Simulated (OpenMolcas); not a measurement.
How methods differ on SiNH4O2 (SMILES N[Si](O)O)

The species is SiNH4O2 (8 atoms), meant as a doublet with charge 0. As SMILES, `N[Si](O)O`. The shape is that of a PBE0-D4/def2-TZVP optimisation. This is one conformer, not always the lowest.

```xyz
8

N    -0.4980    1.2670    0.1293
Si    0.0960   -0.2436   -0.3760
O     1.6416   -0.2883    0.2026
O    -0.9565   -1.3347    0.2779
H     0.0712    2.0940    0.0651
H    -1.4836    1.4674    0.1105
H     2.2509   -0.8480   -0.2809
H    -1.0294   -2.1710   -0.1842
```

Each level gives the energy change with the N1–H6 bond stretched from 1.006 to 1.157 Å (eV). The values are calculated.

```
            level                   kind     program  value (eV)  less CCSD(T)/cc-pVDZ
      UHF/cc-pVDZ           Hartree–Fock  OpenMolcas        0.46                 +0.12
   USVWN5/cc-pVDZ                    LDA  OpenMolcas        0.29                 -0.05
 U-revPBE/cc-pVDZ                    GGA  OpenMolcas        0.30                 -0.04
     UPBE/cc-pVDZ                    GGA  OpenMolcas        0.30                 -0.04
   UBHLYP/cc-pVDZ          global hybrid  OpenMolcas        0.41                 +0.07
  UM06-2X/cc-pVDZ        hybrid meta-GGA  OpenMolcas        0.36                 +0.02
    UPBE0/cc-pVDZ          global hybrid  OpenMolcas        0.36                 +0.02
ROCCSD(T)/cc-pVDZ  coupled cluster or CI  OpenMolcas        0.34                  0.00
```

ROCCSD(T)/cc-pVDZ is the highest level here, not the true value. The first shape isn't each level's own minimum. The values span 0.29 to 0.46 eV.

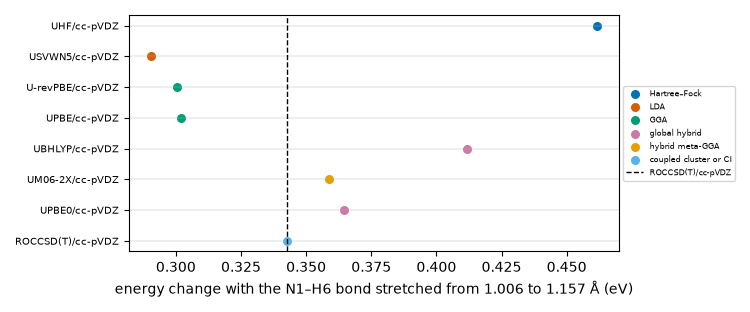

The values of the table, level by level.

Timing: 16 timed runs behind this (inputs of 8 atoms) needed 5.7 to 64 s of wall time each (median 31 s), on one thread of AMD EPYC 7R43 (Zen 3) or AMD EPYC 9R45 (Zen 5). Launch command of the longest: `pymolcas test.inp > test.log`. The hosts were shared with other jobs.
